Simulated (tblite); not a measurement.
C₂H₅B₃: geometry relaxation

C₂H₅B₃ (closo-2,3-C2B3), computed with GFN2-xTB geometry optimisation, gas phase (tblite 0.8.0).

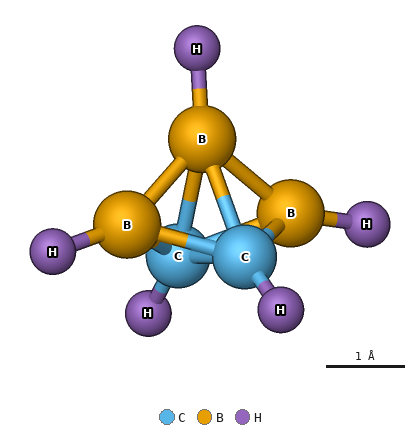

Fig. 1: The input geometry (ball-and-stick view, seen at a tilt).

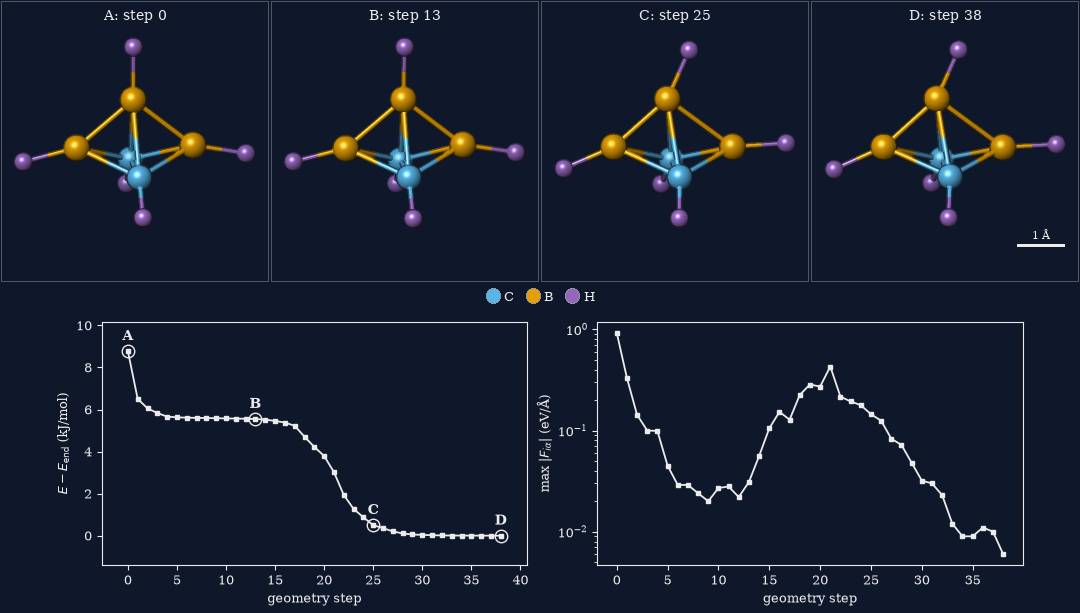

Fig. 2: Frames of the relaxation (ball-and-stick view, seen at a tilt) above the curves, on which the letters mark them (steps are counted from 0).

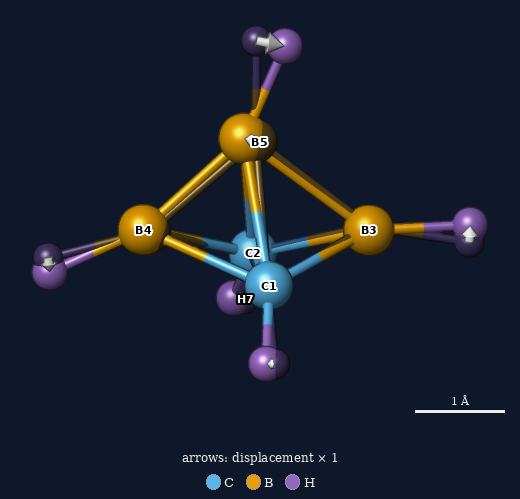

Fig. 3: Start (faint) and end (solid) with the displacements as white arrows, at true length (ball-and-stick view, seen at a tilt). The two geometries are laid on each other by the best rigid fit. The energy falls by 8.78 kJ/mol in 38 geometry steps. Largest force component: 0.93 eV/Å at the start, 0.006 eV/Å at the end. The atom that moves furthest after the best rigid fit is H10 (0.34 Å). By element the largest moves are H 0.34 Å, B 0.14 Å, C 0.03 Å. Distances before and after: B3–B5 1.652 → 1.801 Å, C1–B4 1.562 → 1.632 Å, B4–B5 1.590 → 1.542 Å, C2–B5 1.692 → 1.730 Å. Among the angles that change: B4–B5–H10 130.3° → 155.7°, B3–B5–H10 128.5° → 104.2°, C1–B5–H10 153.1° → 139.7°. (Atoms are counted from 1 in the order of the input.)

These pictures come from the run below.

Input file
```
{"job": {"kind": "relax", "xc": "GFN2-xTB", "basis": "xTB"}, "charge": 0, "multiplicity": 1}
C      0.102300     0.576100     0.672300
C      0.534300    -0.694000    -0.142300
B      0.732900     0.714000    -0.741300
B     -0.811700    -0.690500     0.643200
B     -0.819100     0.150100    -0.706400
H      0.364500     1.123400     1.546800
H      1.308700    -1.447100    -0.067400
H      1.585100     1.339200    -1.227600
H     -1.309000    -1.387000     1.457100
H     -1.670300     0.325000    -1.479500
```

The first line tells a small driver script what to run in tblite; the rest is the geometry in Å.

Run as:
```bash
OMP_NUM_THREADS=1 python <driver script> task.json out
```

Output
```
step      E/eV     max force
  0    -283.43752    1.313
  1    -283.46106    0.472
  2    -283.46573    0.168
  3    -283.46802    0.137
  4    -283.46981    0.107
  5    -283.47016    0.049
  6    -283.47032    0.031
  7    -283.47042    0.034
  8    -283.47051    0.033
  9    -283.47059    0.028
 10    -283.47068    0.030
 11    -283.47077    0.032
 12    -283.47086    0.033
 13    -283.47100    0.040
 14    -283.47129    0.056
 15    -283.47193    0.112
 16    -283.47272    0.182
 17    -283.47433    0.156
 18    -283.47971    0.248
 19    -283.48475    0.307
 20    -283.48920    0.335
 21    -283.49717    0.452
 22    -283.50842    0.295
 23    -283.51529    0.260
 24    -283.51944    0.195
 25    -283.52329    0.149
 26    -283.52480    0.153
 27    -283.52636    0.111
 28    -283.52740    0.088
 29    -283.52791    0.052
 30    -283.52811    0.039
 31    -283.52825    0.033
 32    -283.52837    0.026
 33    -283.52842    0.015
 34    -283.52844    0.011
 35    -283.52846    0.011
 36    -283.52847    0.013
 37    -283.52849    0.011
 38    -283.52850    0.007
```

Trajectory as extended XYZ (Å, eV, eV/Å), 22 of the 39 frames kept, from step=0 to step=38
```
10
Properties=species:S:1:pos:R:3:forces:R:3 step=0 energy=-283.43752
C     0.1023    0.5761    0.6723   -0.1620   0.2640  -0.1370
C     0.5343   -0.6940   -0.1423    0.8670  -0.7300   0.0880
B     0.7329    0.7140   -0.7413   -0.0230   0.4100  -0.2050
B    -0.8117   -0.6905    0.6432   -0.5200  -0.7710   0.9270
B    -0.8191    0.1501   -0.7064   -0.3450   0.3950  -0.6050
H     0.3645    1.1234    1.5468    0.1290   0.0640   0.2180
H     1.3087   -1.4471   -0.0674   -0.2950   0.1220  -0.0300
H     1.5851    1.3392   -1.2276   -0.0910  -0.0840   0.0000
H    -1.3090   -1.3870    1.4571    0.2050   0.2790  -0.3150
H    -1.6703    0.3250   -1.4795    0.2340   0.0510   0.0600
10
Properties=species:S:1:pos:R:3:forces:R:3 step=2 energy=-283.46573
C     0.0975    0.5787    0.6684   -0.1220   0.0810   0.0830
C     0.5439   -0.7017   -0.1390   -0.0070  -0.0110   0.1170
B     0.7299    0.7201   -0.7445   -0.1320   0.0640  -0.0780
B    -0.8158   -0.7012    0.6552    0.1430  -0.0420  -0.0290
B    -0.8221    0.1559   -0.7141    0.0610   0.0290  -0.0210
H     0.3674    1.1246    1.5513    0.0420  -0.0480  -0.0060
H     1.3063   -1.4486   -0.0675    0.0150  -0.1120   0.0060
H     1.5839    1.3380   -1.2282   -0.0270  -0.0200  -0.0280
H    -1.3063   -1.3833    1.4533   -0.0090  -0.0070   0.0270
H    -1.6669    0.3268   -1.4801    0.0350   0.0660  -0.0720
10
Properties=species:S:1:pos:R:3:forces:R:3 step=4 energy=-283.46981
C     0.0896    0.5822    0.6703    0.0100   0.0290   0.0530
C     0.5445   -0.7016   -0.1313    0.0990  -0.0370   0.0170
B     0.7208    0.7237   -0.7482    0.0000   0.0140  -0.0080
B    -0.8079   -0.7053    0.6557   -0.0230  -0.0410   0.0420
B    -0.8184    0.1587   -0.7168   -0.0180   0.0090  -0.0770
H     0.3708    1.1227    1.5529    0.0140  -0.0160  -0.0150
H     1.3070   -1.4556   -0.0672   -0.0550   0.0470  -0.0060
H     1.5819    1.3366   -1.2301   -0.0580  -0.0320   0.0010
H    -1.3065   -1.3831    1.4543   -0.0020   0.0070  -0.0060
H    -1.6642    0.3311   -1.4845    0.0320   0.0200  -0.0020
10
Properties=species:S:1:pos:R:3:forces:R:3 step=5 energy=-283.47016
C     0.0885    0.5828    0.6711    0.0140  -0.0100   0.0170
C     0.5457   -0.7017   -0.1299    0.0430   0.0100   0.0020
B     0.7193    0.7244   -0.7488    0.0030  -0.0090   0.0160
B    -0.8068   -0.7063    0.6562   -0.0180  -0.0080   0.0160
B    -0.8180    0.1591   -0.7183    0.0040  -0.0120  -0.0360
H     0.3716    1.1223    1.5530    0.0150  -0.0010  -0.0010
H     1.3065   -1.4561   -0.0672   -0.0250   0.0340  -0.0020
H     1.5807    1.3359   -1.2304   -0.0450  -0.0200  -0.0030
H    -1.3066   -1.3831    1.4544   -0.0060   0.0010  -0.0030
H    -1.6633    0.3321   -1.4853    0.0150   0.0150  -0.0060
10
Properties=species:S:1:pos:R:3:forces:R:3 step=7 energy=-283.47042
C     0.0883    0.5824    0.6723   -0.0060  -0.0210   0.0020
C     0.5475   -0.7007   -0.1289   -0.0220   0.0220  -0.0060
B     0.7185    0.7242   -0.7482    0.0000  -0.0070   0.0160
B    -0.8065   -0.7067    0.6566   -0.0040   0.0210  -0.0130
B    -0.8171    0.1584   -0.7201    0.0100  -0.0290   0.0150
H     0.3729    1.1220    1.5532    0.0160   0.0070   0.0080
H     1.3056   -1.4553   -0.0672    0.0190  -0.0040   0.0050
H     1.5780    1.3347   -1.2309   -0.0130   0.0030  -0.0150
H    -1.3071   -1.3831    1.4545   -0.0060  -0.0030  -0.0020
H    -1.6623    0.3335   -1.4863    0.0060   0.0110  -0.0110
10
Properties=species:S:1:pos:R:3:forces:R:3 step=9 energy=-283.47059
C     0.0880    0.5811    0.6739   -0.0100   0.0060   0.0020
C     0.5482   -0.6994   -0.1288   -0.0100  -0.0150  -0.0030
B     0.7182    0.7238   -0.7468   -0.0030   0.0090   0.0050
B    -0.8074   -0.7059    0.6566   -0.0110   0.0040   0.0000
B    -0.8164    0.1559   -0.7209   -0.0160  -0.0130   0.0190
H     0.3750    1.1222    1.5536    0.0120   0.0000   0.0020
H     1.3058   -1.4544   -0.0669    0.0180  -0.0140   0.0080
H     1.5750    1.3340   -1.2324    0.0070   0.0190  -0.0200
H    -1.3078   -1.3832    1.4542   -0.0020  -0.0020  -0.0050
H    -1.6608    0.3352   -1.4875    0.0150   0.0070  -0.0070
10
Properties=species:S:1:pos:R:3:forces:R:3 step=11 energy=-283.47077
C     0.0871    0.5803    0.6757    0.0100   0.0220  -0.0090
C     0.5486   -0.6990   -0.1288    0.0150  -0.0210   0.0060
B     0.7178    0.7240   -0.7449    0.0050   0.0070  -0.0040
B    -0.8092   -0.7051    0.6567   -0.0070  -0.0190   0.0130
B    -0.8170    0.1524   -0.7204   -0.0280   0.0100   0.0110
H     0.3781    1.1223    1.5540   -0.0020  -0.0110  -0.0080
H     1.3070   -1.4543   -0.0660   -0.0100  -0.0020   0.0080
H     1.5720    1.3347   -1.2354   -0.0020   0.0140  -0.0090
H    -1.3087   -1.3836    1.4536   -0.0020  -0.0060   0.0020
H    -1.6579    0.3376   -1.4895    0.0200   0.0060  -0.0100
10
Properties=species:S:1:pos:R:3:forces:R:3 step=13 energy=-283.47100
C     0.0868    0.5806    0.6765    0.0310   0.0060  -0.0240
C     0.5493   -0.6994   -0.1283    0.0090   0.0200   0.0060
B     0.7175    0.7245   -0.7427    0.0130  -0.0180  -0.0090
B    -0.8114   -0.7051    0.6574    0.0130  -0.0170   0.0010
B    -0.8197    0.1485   -0.7180   -0.0100   0.0160   0.0160
H     0.3819    1.1216    1.5543   -0.0190  -0.0140  -0.0030
H     1.3082   -1.4548   -0.0640   -0.0300   0.0080   0.0070
H     1.5680    1.3369   -1.2402   -0.0260  -0.0010   0.0080
H    -1.3101   -1.3847    1.4532    0.0020  -0.0120   0.0190
H    -1.6527    0.3413   -1.4933    0.0160   0.0100  -0.0210
10
Properties=species:S:1:pos:R:3:forces:R:3 step=14 energy=-283.47129
C     0.0873    0.5813    0.6767    0.0390  -0.0140  -0.0310
C     0.5503   -0.6994   -0.1274   -0.0050   0.0560  -0.0020
B     0.7176    0.7246   -0.7406    0.0180  -0.0390  -0.0160
B    -0.8136   -0.7058    0.6583    0.0270  -0.0060  -0.0120
B    -0.8235    0.1444   -0.7144    0.0050   0.0140   0.0210
H     0.3858    1.1203    1.5544   -0.0350  -0.0120   0.0090
H     1.3087   -1.4554   -0.0613   -0.0400   0.0100   0.0080
H     1.5626    1.3397   -1.2457   -0.0430  -0.0140   0.0190
H    -1.3117   -1.3865    1.4534    0.0140  -0.0120   0.0320
H    -1.6459    0.3460   -1.4984    0.0180   0.0170  -0.0280
10
Properties=species:S:1:pos:R:3:forces:R:3 step=16 energy=-283.47272
C     0.0950    0.5861    0.6762    0.0280  -0.0960  -0.0140
C     0.5579   -0.6957   -0.1225   -0.0630   0.1530  -0.0750
B     0.7206    0.7219   -0.7264    0.0890  -0.0790  -0.0970
B    -0.8287   -0.7113    0.6641    0.0510   0.0170  -0.0140
B    -0.8526    0.1157   -0.6862   -0.0350   0.0560  -0.1080
H     0.4110    1.1093    1.5564   -0.1320  -0.0040   0.0850
H     1.3085   -1.4585   -0.0402   -0.0790  -0.0020   0.0110
H     1.5188    1.3593   -1.2853   -0.1220  -0.0860   0.0720
H    -1.3210   -1.4003    1.4576    0.1270   0.0130   0.0970
H    -1.5918    0.3827   -1.5388    0.1350   0.0280   0.0430
10
Properties=species:S:1:pos:R:3:forces:R:3 step=18 energy=-283.47971
C     0.1070    0.5898    0.6685   -0.1160  -0.0640   0.0530
C     0.5610   -0.6882   -0.1239   -0.0560  -0.0430  -0.1370
B     0.7299    0.7144   -0.7268   -0.0450  -0.0440  -0.0040
B    -0.8340   -0.7187    0.6679   -0.0320   0.0990  -0.0810
B    -0.8788    0.1073   -0.6674    0.1000  -0.0270   0.0160
H     0.4123    1.0985    1.5607   -0.1340   0.0070   0.0940
H     1.2980   -1.4613   -0.0243   -0.0490  -0.0370   0.0070
H     1.4863    1.3706   -1.3050    0.0050  -0.0160  -0.0460
H    -1.3169   -1.4104    1.4697    0.2250   0.0620   0.0840
H    -1.5470    0.4073   -1.5645    0.1030   0.0640   0.0130
10
Properties=species:S:1:pos:R:3:forces:R:3 step=20 energy=-283.48920
C     0.1133    0.5885    0.6611   -0.1680   0.0650   0.0770
C     0.5591   -0.6825   -0.1377    0.0050  -0.2720  -0.0300
B     0.7391    0.7018   -0.7354   -0.1970   0.1020   0.2400
B    -0.8359   -0.7213    0.6659   -0.1770   0.0580  -0.0400
B    -0.8944    0.1105   -0.6565    0.1710  -0.1530   0.2090
H     0.3893    1.0883    1.5720   -0.0790  -0.0340  -0.0560
H     1.2769   -1.4658   -0.0123    0.0350  -0.1440  -0.0140
H     1.4616    1.3742   -1.3149    0.2040   0.1320  -0.2310
H    -1.2884   -1.4128    1.4917    0.2560   0.1120  -0.0070
H    -1.5027    0.4285   -1.5791   -0.0490   0.1350  -0.1470
10
Properties=species:S:1:pos:R:3:forces:R:3 step=22 energy=-283.50842
C     0.1053    0.5856    0.6626    0.0040   0.0430  -0.0020
C     0.5567   -0.6856   -0.1473    0.0630  -0.1370   0.1230
B     0.7376    0.6989   -0.7301    0.0470   0.2160   0.1960
B    -0.8471   -0.7220    0.6658   -0.1580  -0.0570   0.0670
B    -0.9062    0.0997   -0.6450   -0.0760  -0.0280  -0.1600
H     0.3740    1.0754    1.5838   -0.0780  -0.0550  -0.1390
H     1.2607   -1.4805    0.0030   -0.0270  -0.0780  -0.0620
H     1.4301    1.3833   -1.3465    0.0750   0.0050  -0.0940
H    -1.2498   -1.4114    1.5134    0.1600   0.0460   0.0330
H    -1.4436    0.4658   -1.6047   -0.0110   0.0450   0.0390
10
Properties=species:S:1:pos:R:3:forces:R:3 step=24 energy=-283.51944
C     0.0982    0.5817    0.6619    0.0580   0.0460  -0.0740
C     0.5527   -0.6914   -0.1509    0.0230   0.1370   0.1120
B     0.7400    0.7063   -0.7180    0.1780   0.0600   0.0540
B    -0.8599   -0.7211    0.6639   -0.0260  -0.0540  -0.0230
B    -0.9100    0.0939   -0.6482   -0.0930  -0.0840  -0.0940
H     0.3504    1.0658    1.5866   -0.0310  -0.0150  -0.0260
H     1.2471   -1.4954    0.0063   -0.0530  -0.0110  -0.0790
H     1.4195    1.3853   -1.3661   -0.0180  -0.0750   0.0430
H    -1.2079   -1.4052    1.5330    0.0190  -0.0340   0.0840
H    -1.4123    0.4892   -1.6138   -0.0580   0.0310   0.0030
10
Properties=species:S:1:pos:R:3:forces:R:3 step=25 energy=-283.52329
C     0.0998    0.5823    0.6572   -0.0270   0.0700  -0.0440
C     0.5515   -0.6903   -0.1504   -0.0110   0.1450   0.0340
B     0.7489    0.7102   -0.7114    0.1080  -0.0550   0.0040
B    -0.8671   -0.7226    0.6622    0.0360  -0.0370  -0.0410
B    -0.9168    0.0899   -0.6496   -0.0120  -0.1160   0.0140
H     0.3368    1.0605    1.5863   -0.0030   0.0080   0.0570
H     1.2380   -1.5013    0.0059   -0.0390   0.0040  -0.0650
H     1.4151    1.3853   -1.3727    0.0240  -0.0370   0.0220
H    -1.1885   -1.4043    1.5451   -0.0090  -0.0170   0.0460
H    -1.3999    0.4997   -1.6177   -0.0670   0.0350  -0.0270
10
Properties=species:S:1:pos:R:3:forces:R:3 step=27 energy=-283.52636
C     0.0993    0.5881    0.6518   -0.0810   0.0590   0.0050
C     0.5512   -0.6851   -0.1480    0.0020   0.0120  -0.0480
B     0.7609    0.7114   -0.7072   -0.0230  -0.0650   0.0050
B    -0.8695   -0.7258    0.6597    0.0490   0.0010   0.0020
B    -0.9206    0.0834   -0.6524    0.0310  -0.0800   0.0710
H     0.3266    1.0588    1.5873   -0.0050   0.0080   0.0650
H     1.2307   -1.5034   -0.0008   -0.0130   0.0050  -0.0260
H     1.4208    1.3824   -1.3719    0.0830   0.0210  -0.0360
H    -1.1780   -1.4034    1.5532   -0.0060   0.0110  -0.0040
H    -1.4037    0.5030   -1.6167   -0.0360   0.0280  -0.0350
10
Properties=species:S:1:pos:R:3:forces:R:3 step=29 energy=-283.52791
C     0.0939    0.5946    0.6492   -0.0070  -0.0030   0.0180
C     0.5509   -0.6826   -0.1485    0.0210  -0.0220  -0.0400
B     0.7662    0.7108   -0.7064   -0.0410   0.0220  -0.0010
B    -0.8664   -0.7276    0.6587    0.0160   0.0100   0.0480
B    -0.9191    0.0788   -0.6541   -0.0200  -0.0070   0.0040
H     0.3193    1.0596    1.5902   -0.0210  -0.0080  -0.0020
H     1.2272   -1.5041   -0.0087    0.0070   0.0000   0.0010
H     1.4344    1.3796   -1.3685    0.0420  -0.0060  -0.0110
H    -1.1735   -1.4012    1.5559   -0.0040   0.0080  -0.0110
H    -1.4152    0.5014   -1.6130    0.0060   0.0060  -0.0050
10
Properties=species:S:1:pos:R:3:forces:R:3 step=31 energy=-283.52825
C     0.0924    0.5952    0.6491    0.0230  -0.0190   0.0000
C     0.5510   -0.6831   -0.1511    0.0100   0.0190  -0.0050
B     0.7648    0.7117   -0.7072   -0.0060   0.0280  -0.0050
B    -0.8643   -0.7268    0.6601    0.0020   0.0060   0.0150
B    -0.9188    0.0786   -0.6539   -0.0300  -0.0050  -0.0130
H     0.3158    1.0598    1.5909   -0.0100  -0.0040  -0.0100
H     1.2272   -1.5046   -0.0105    0.0060   0.0040  -0.0040
H     1.4406    1.3783   -1.3670    0.0030  -0.0270   0.0130
H    -1.1725   -1.4001    1.5560   -0.0070  -0.0050   0.0070
H    -1.4186    0.5002   -1.6116    0.0090   0.0020   0.0010
10
Properties=species:S:1:pos:R:3:forces:R:3 step=33 energy=-283.52842
C     0.0930    0.5945    0.6490    0.0040  -0.0020  -0.0040
C     0.5518   -0.6821   -0.1530   -0.0060   0.0120   0.0070
B     0.7640    0.7136   -0.7073   -0.0020   0.0040  -0.0040
B    -0.8635   -0.7258    0.6616   -0.0060  -0.0050  -0.0090
B    -0.9207    0.0771   -0.6538   -0.0050  -0.0030  -0.0030
H     0.3134    1.0595    1.5908    0.0050   0.0020   0.0010
H     1.2272   -1.5044   -0.0116    0.0030   0.0090  -0.0070
H     1.4437    1.3763   -1.3662    0.0000  -0.0120   0.0070
H    -1.1721   -1.3999    1.5569   -0.0020  -0.0040   0.0080
H    -1.4192    0.5005   -1.6115    0.0080  -0.0010   0.0030
10
Properties=species:S:1:pos:R:3:forces:R:3 step=34 energy=-283.52844
C     0.0931    0.5944    0.6491   -0.0030   0.0030  -0.0020
C     0.5520   -0.6816   -0.1529   -0.0070   0.0010   0.0030
B     0.7639    0.7139   -0.7072   -0.0050  -0.0010  -0.0030
B    -0.8636   -0.7259    0.6617   -0.0060  -0.0060  -0.0060
B    -0.9210    0.0766   -0.6540    0.0010  -0.0010   0.0020
H     0.3135    1.0595    1.5908    0.0050   0.0010   0.0020
H     1.2273   -1.5040   -0.0120    0.0030   0.0090  -0.0060
H     1.4440    1.3757   -1.3661    0.0040  -0.0050   0.0020
H    -1.1723   -1.4000    1.5571    0.0010  -0.0010   0.0050
H    -1.4192    0.5006   -1.6115    0.0080  -0.0010   0.0020
10
Properties=species:S:1:pos:R:3:forces:R:3 step=36 energy=-283.52847
C     0.0929    0.5945    0.6492   -0.0060   0.0060   0.0030
C     0.5518   -0.6810   -0.1525   -0.0060  -0.0110  -0.0010
B     0.7631    0.7144   -0.7072   -0.0050  -0.0030   0.0000
B    -0.8641   -0.7263    0.6615   -0.0030  -0.0040   0.0040
B    -0.9212    0.0759   -0.6541    0.0020   0.0040   0.0040
H     0.3143    1.0596    1.5909    0.0010  -0.0020  -0.0010
H     1.2278   -1.5030   -0.0128    0.0040   0.0070  -0.0030
H     1.4444    1.3747   -1.3659    0.0060   0.0020  -0.0030
H    -1.1727   -1.4002    1.5574    0.0030   0.0020  -0.0010
H    -1.4186    0.5007   -1.6116    0.0050  -0.0010  -0.0020
10
Properties=species:S:1:pos:R:3:forces:R:3 step=38 energy=-283.52850
C     0.0925    0.5948    0.6491   -0.0020   0.0000   0.0010
C     0.5509   -0.6811   -0.1524   -0.0040  -0.0050   0.0000
B     0.7621    0.7146   -0.7075    0.0030  -0.0030   0.0030
B    -0.8645   -0.7269    0.6615    0.0030   0.0020   0.0060
B    -0.9215    0.0759   -0.6537   -0.0020   0.0040   0.0010
H     0.3146    1.0594    1.5910   -0.0020  -0.0030  -0.0030
H     1.2285   -1.5018   -0.0136    0.0040   0.0030  -0.0020
H     1.4453    1.3739   -1.3657    0.0000  -0.0010   0.0000
H    -1.1725   -1.4003    1.5580    0.0020   0.0010  -0.0020
H    -1.4176    0.5008   -1.6117   -0.0010   0.0000  -0.0040
```

Key numbers

- outcome: converged
- total energy: −283.5285 eV
- hardware: 1 CPU thread, shared host
- peak memory: 0.18 GiB

Time and hardware: the GFN2-xTB geometry optimisation behind this (10 atoms in its input) took 0.13 s on one thread of Arm Neoverse V1. The machine was shared with other jobs, which can slow a run.
